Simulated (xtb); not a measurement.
C₅H₁₄F₂Si₂: geometry relaxation (part 1 of 5)

- system: C₅H₁₄F₂Si₂, SMILES C[Si](C)(C)C[Si](C)(F)F
- method: GFN2-xTB (xtb 6.7.1 later snapshot)

The geometry comes from this level: PBE0-D4/def2-TZVP.

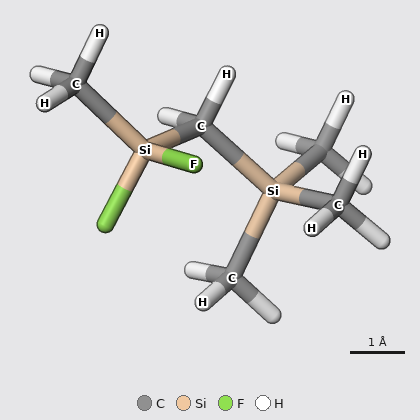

**Figure 1.** The starting structure (stick view, seen at a tilt).

**Results in brief**

- outcome: converged
- electrons treated: 56
- total energy: −30.869056 hartree
- dispersion energy: −0.017144 hartree
- basis functions: 62
- HOMO: −10.58 eV
- LUMO: −4.20 eV
- dipole moment: 2.58 D
- hardware: 1 thread of Arm Neoverse V1, 24 GiB of memory available, shared host
- peak memory: 0.073 GiB

**Input (struc.tmol)**
```
$coord
     -1.009491695775     -2.889013299328     -3.165858176586  c
      0.567295782613     -2.164681275759     -0.085415620833  si
      3.706886766066     -3.800617181847      0.056502811126  c
     -1.449986855425     -3.233321399235      2.614625066032  c
      1.151410127734      1.352476987395      0.168563570317  c
     -1.578488231900      3.498638947132      0.081258223359  si
     -0.872486551740      6.905059259383      0.346764743869  c
     -3.110867146359      3.059844540994     -2.485178826495  f
     -3.495048467495      2.767314936902      2.299040803220  f
     -2.848573160261     -1.962669553036     -3.309288389445  h
     -1.297485957168     -4.924815253387     -3.372027296782  h
      0.137950007098     -2.250663814429     -4.761164970995  h
      4.936531555360     -3.200251192054     -1.491749802780  h
      4.683497227273     -3.397916544690      1.832278450437  h
      3.474828397962     -5.849458246167     -0.082958976871  h
     -3.296816197022     -2.312079913480      2.587979927675  h
     -0.561248659014     -2.800196171470      4.428951118285  h
     -1.748941528341     -5.276115339955      2.532044034386  h
      2.434345193743      1.901253453986     -1.365705070267  h
      2.176019632507      1.705855772700      1.936780305129  h
      0.080124387684      7.321176952025      2.130666205516  h
      0.353000840080      7.524511483035     -1.195062801213  h
     -2.613113285133      8.012627741026      0.271553644109  h
$end
```

Launched with:
```bash
xtb --opt vtight --chrg 0 -- struc.tmol | tee struc.out
```

**Log**
```
* xtb version 6.7.1
   ID    Z sym.   atoms
    1    6 c      1, 3-5, 7
    2   14 si     2, 6
    3    9 f      8, 9
    4    1 h      10-23

           -------------------------------------------------
          |                Calculation Setup                |
           -------------------------------------------------

          program call               : xtb --opt vtight --chrg 0 -- struc.tmol
          coordinate file            : struc.tmol
          omp threads                :                     1

           -------------------------------------------------
          |                 G F N 2 - x T B                 |
           -------------------------------------------------

      * Hamiltonian:
        H0-scaling (s, p, d)           1.850000    2.230000    2.230000
        zeta-weighting                 0.500000
      * Dispersion:
        s8                             2.700000
        a1                             0.520000
        a2                             5.000000
        s9                             5.000000
      * Repulsion:
        kExp                           1.500000    1.000000
        rExp                           1.000000
      * Coulomb:
        alpha                          2.000000
        third order                    shell-resolved
        anisotropic                    true
        a3                             3.000000
        a5                             4.000000
        cn-shift                       1.200000
        cn-exp                         4.000000
        max-rad                        5.000000

          ...................................................
          :                      SETUP                      :
          :.................................................:
          :  # basis functions                  62          :
          :  # atomic orbitals                  60          :
          :  # shells                           34          :
          :  # electrons                        56          :
          :  max. iterations                   250          :
          :  Hamiltonian                  GFN2-xTB          :
          :  restarted?                      false          :
          :  GBSA solvation                  false          :
          :  PC potential                    false          :
          :  electronic temp.          300.0000000     K    :
          :  accuracy                    1.0000000          :
          :  -> integral cutoff          0.2500000E+02      :
          :  -> integral neglect         0.1000000E-07      :
          :  -> SCF convergence          0.1000000E-05 Eh   :
          :  -> wf. convergence          0.1000000E-03 e    :
          :  Broyden damping             0.4000000          :
          :  net charge                          0          :
          :  unpaired electrons                  0          :
          ...................................................

 iter      E             dE          RMSdq      gap      omega  full diag
   1    -31.0327427 -0.310327E+02  0.425E+00    7.48       0.0  T
   2    -31.1786619 -0.145919E+00  0.216E+00    6.20       1.0  T
   3    -31.1960223 -0.173604E-01  0.131E+00    6.92       1.0  T
   4    -31.2097061 -0.136838E-01  0.616E-01    6.54       1.0  T
   5    -31.2116166 -0.191051E-02  0.369E-01    6.61       1.0  T
   6    -31.2114553  0.161362E-03  0.158E-01    6.66       1.0  T
   7    -31.2117059 -0.250577E-03  0.983E-02    6.62       1.0  T
   8    -31.2117284 -0.225494E-04  0.265E-02    6.64       1.0  T
   9    -31.2117301 -0.166552E-05  0.138E-02    6.64       1.5  T
  10    -31.2117306 -0.493808E-06  0.384E-03    6.63       5.4  T
  11    -31.2117307 -0.117612E-06  0.203E-03    6.63      10.3  T
  12    -31.2117307  0.160010E-07  0.169E-03    6.64      12.3  T
  13    -31.2117307 -0.173834E-07  0.559E-04    6.64      37.3  T
  14    -31.2117307 -0.858797E-09  0.159E-04    6.64     131.2  T

   *** convergence criteria satisfied after 14 iterations ***

         #    Occupation            Energy/Eh            Energy/eV
      -------------------------------------------------------------
         1        2.0000           -0.8838642             -24.0512
       ...           ...                  ...                  ...
        22        2.0000           -0.4543434             -12.3633
        23        2.0000           -0.4541511             -12.3581
        24        2.0000           -0.4512880             -12.2802
        25        2.0000           -0.4204387             -11.4407
        26        2.0000           -0.3946064             -10.7378
        27        2.0000           -0.3943030             -10.7295
        28        2.0000           -0.3897762             -10.6063 (HOMO)
        29                         -0.1459418              -3.9713 (LUMO)
        30                         -0.1414691              -3.8496
        31                         -0.1150575              -3.1309
        32                         -0.1060055              -2.8846
        33                         -0.0929114              -2.5282
       ...                                ...                  ...
        60                          1.0171020              27.6768
      -------------------------------------------------------------
                  HL-Gap            0.2438343 Eh            6.6351 eV
             Fermi-level           -0.2678590 Eh           -7.2888 eV

 SCC (total)                   0 d,  0 h,  0 min,  0.018 sec
 SCC setup                      ...        0 min,  0.000 sec (  0.599%)
 Dispersion                     ...        0 min,  0.000 sec (  0.619%)
 classical contributions        ...        0 min,  0.000 sec (  0.130%)
 integral evaluation            ...        0 min,  0.002 sec ( 12.013%)
 iterations                     ...        0 min,  0.010 sec ( 57.916%)
 molecular gradient             ...        0 min,  0.005 sec ( 28.127%)
 printout                       ...        0 min,  0.000 sec (  0.506%)

         :::::::::::::::::::::::::::::::::::::::::::::::::::::
         ::                     SUMMARY                     ::
         :::::::::::::::::::::::::::::::::::::::::::::::::::::
         :: total energy             -30.864073384692 Eh    ::
         :: gradient norm              0.045931850942 Eh/a0 ::
         :: HOMO-LUMO gap              6.635069275562 eV    ::
         ::.................................................::
         :: SCC energy               -31.211606582303 Eh    ::
         :: -> isotropic ES            0.063529526609 Eh    ::
         :: -> anisotropic ES          0.006386737358 Eh    ::
         :: -> anisotropic XC          0.009826749493 Eh    ::
         :: -> dispersion             -0.017356271902 Eh    ::
         :: repulsion energy           0.347533197611 Eh    ::
         :: add. restraining           0.000000000000 Eh    ::
         :: total charge               0.000000000000 e     ::
         :::::::::::::::::::::::::::::::::::::::::::::::::::::

      -----------------------------------------------------------
     |                   =====================                   |
     |                        A N C O P T                        |
     |                   =====================                   |
     |               Approximate Normal Coordinate               |
     |                Rational Function Optimizer                |
      -----------------------------------------------------------

          ...................................................
          :                      SETUP                      :
          :.................................................:
          :   optimization level         verytight          :
          :   max. optcycles                   460          :
          :   ANC micro-cycles                  20          :
          :   degrees of freedom                63          :
          :.................................................:
          :   RF solver                   davidson          :
          :   write xtbopt.log                true          :
          :   linear?                        false          :
          :   energy convergence         0.1000000E-06 Eh   :
          :   grad. convergence          0.2000000E-03 Eh/α :
          :   maximum RF displ.          1.0000000          :
          :   Hlow (freq-cutoff)         0.1000000E-01      :
          :   Hmax (freq-cutoff)         5.0000000          :
          :   S6 in model hess.         20.0000000          :
          ...................................................

generating ANC from exact Hessian ...
Using Lindh-Hessian (1995)
 Shifting diagonal of input Hessian by    9.3092674782683394E-003
 Lowest  eigenvalues of input Hessian
    0.000000    0.000000    0.000000    0.000000    0.000000    0.000000
    0.010000    0.010655    0.010825    0.013218    0.013254    0.013950
    0.014634    0.014877    0.014906    0.017008    0.017173    0.020396
 Highest eigenvalues
    1.080518    1.085932    1.096056    1.129437    1.623569    1.890857

........................................................................
.............................. CYCLE    1 ..............................
........................................................................

 iter      E             dE          RMSdq      gap      omega  full diag
   1    -31.2117307 -0.312117E+02  0.695E-05    6.64       0.0  T
   2    -31.2117307 -0.751399E-11  0.432E-05    6.64     483.0  T
   3    -31.2117307  0.141398E-11  0.340E-05    6.64     614.1  T
     SCC iter.                  ...        0 min,  0.003 sec
     gradient                   ...        0 min,  0.005 sec
 * total energy  :   -30.8640734 Eh     change       -0.6941292E-10 Eh
   gradient norm :     0.0459319 Eh/α   predicted     0.0000000E+00 (-100.00%)
   displ. norm   :     0.2568977 α      lambda       -0.6030828E-02
   maximum displ.:     0.1445006 α      in ANC's #27, #16, #13, ...

........................................................................
.............................. CYCLE    2 ..............................
........................................................................

 iter      E             dE          RMSdq      gap      omega  full diag
   1    -31.2114246 -0.312114E+02  0.287E-01    6.50       0.0  T
   2    -31.2115043 -0.797056E-04  0.184E-01    6.53       1.0  T
   3    -31.2113657  0.138582E-03  0.103E-01    6.49       1.0  T
   4    -31.2115466 -0.180930E-03  0.231E-02    6.51       1.0  T
   5    -31.2115475 -0.872782E-06  0.137E-02    6.52       1.5  T
   6    -31.2115476 -0.947310E-07  0.939E-03    6.52       2.2  T
   7    -31.2115483 -0.679556E-06  0.268E-03    6.52       7.8  T
   8    -31.2115483 -0.107425E-07  0.127E-03    6.52      16.4  T
   9    -31.2115483 -0.454243E-09  0.645E-04    6.52      32.3  T
  10    -31.2115483 -0.516685E-09  0.283E-04    6.52      73.6  T
     SCC iter.                  ...        0 min,  0.007 sec
     gradient                   ...        0 min,  0.005 sec
 * total energy  :   -30.8679693 Eh     change       -0.3895913E-02 Eh
   gradient norm :     0.0167722 Eh/α   predicted    -0.3214482E-02 ( -17.49%)
   displ. norm   :     0.1449976 α      lambda       -0.1186981E-02
   maximum displ.:     0.0712398 α      in ANC's #13, #27, #16, ...

........................................................................
.............................. CYCLE    3 ..............................
........................................................................

 iter      E             dE          RMSdq      gap      omega  full diag
   1    -31.2088205 -0.312088E+02  0.213E-01    6.42       0.0  T
   2    -31.2088425 -0.220032E-04  0.133E-01    6.44       1.0  T
   3    -31.2087797  0.628596E-04  0.678E-02    6.42       1.0  T
   4    -31.2088570 -0.773805E-04  0.112E-02    6.43       1.9  T
   5    -31.2088570  0.139771E-07  0.666E-03    6.44       3.1  T
   6    -31.2088574 -0.333432E-06  0.340E-03    6.43       6.1  T
   7    -31.2088574 -0.441999E-07  0.122E-03    6.44      17.0  T
   8    -31.2088574 -0.380574E-08  0.454E-04    6.44      45.9  T
   9    -31.2088574  0.145846E-09  0.324E-04    6.44      64.3  T
     SCC iter.                  ...        0 min,  0.007 sec
     gradient                   ...        0 min,  0.005 sec
 * total energy  :   -30.8687072 Eh     change       -0.7378778E-03 Eh
   gradient norm :     0.0070490 Eh/α   predicted    -0.6060811E-03 ( -17.86%)
   displ. norm   :     0.0864395 α      lambda       -0.2433717E-03
   maximum displ.:     0.0451040 α      in ANC's #13, #3, #6, ...

........................................................................
.............................. CYCLE    4 ..............................
........................................................................
```

Cost: the xtb run behind this (23 atoms in its input) needed 0.26 s on one thread of Arm Neoverse V1. The machine was shared with other jobs, which can slow a run.
